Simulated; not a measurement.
# A thicker film of AlN (10-10) from two thinner ones

In a field along its normal an insulating film takes a dipole p. Written as a length, p/(ε₀AE), it should grow by 1 − 1/ε for each ångström added.

How it was computed: unnamed code, plane waves with PAW datasets (the program's set soft_2), PBE; wurtzite films relaxed at a bulk in-plane lattice constant near the measured one, then held in weak fields of both signs with a dipole correction (A is the cell's area, E the outer field).

| run | distance between the outer atoms (Å) | p/(ε₀AE) (Å) |
| --- | --- | --- |
| 3 units | 6.292 | 7.283 |
| 4 units | 9.014 | 9.396 |
| 6 units | 14.459 | ? |

Q: Estimate the withheld value from the rows shown.

Two rows fix a line: slope = (9.396 − 7.283) / (9.014 − 6.292) = 0.7763, intercept 2.3985. That slope means ε = 1/(1 − 0.7763) = 4.47. At 14.459 it gives 0.7763 × 14.459 + 2.3985 = 13.623 Å, beyond the rows fitted. Rounding of the rows alone allows about ±0.004 Å there; two rows can't show whether the line holds.

The run itself gives 13.620 Å: a miss of −0.003 Å, or 0.0 % of the value. The length is met to within 1 %, though ε is more sensitive than the length: the two thickest films give ε = 4.46.

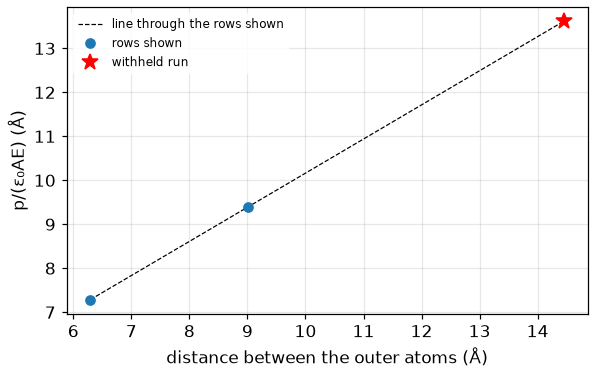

The fit and the withheld run.

**Limits.** This is the electronic response alone. A unit is one step of the cut along the normal (a plane, a pair of planes or a cell), and the layers relax along it, away from their bulk spacing where the functional's lattice constant differs from the one held.

Measured cost of this study's runs, whether or not they are used above (AlN), all on 4 threads of Arm Neoverse V1, shared host:

| run | level | atoms | k-mesh | cutoff | runs | wall time |
| --- | --- | --- | --- | --- | --- | --- |
| relaxation of atoms | PBE | 12 | 8×6×1 | 420 eV | 3 | 27 to 47 s each |
| SCF | PBE | 12 | 8×6×1 | 420 eV | 3 | 12 to 13 s each |
| relaxation of atoms | PBE | 16 | 8×6×1 | 420 eV | 1 | 67 s |
| SCF | PBE | 16 | 8×6×1 | 420 eV | 3 | 18 to 20 s each |
| relaxation of atoms | PBE | 24 | 8×6×1 | 420 eV | 3 | 86 s to 2.4 min each |
| SCF and DOS | PBE | 24 | 8×6×1 | 420 eV | 1 | 39 s |
| SCF | PBE | 24 | 8×6×1 | 420 eV | 2 | 43 to 45 s each |
| SCF and bands | PBE | 4 | 10×10×6 | 420 eV | 1 | 1.6 s |
| align-bands (post-processing) | PBE | 24 | – | – | 2 | 0.07 to 0.09 s each |
| SCF | HSE06 | 4 | 8×8×4 | 420 eV | 1 | 9.1 s |
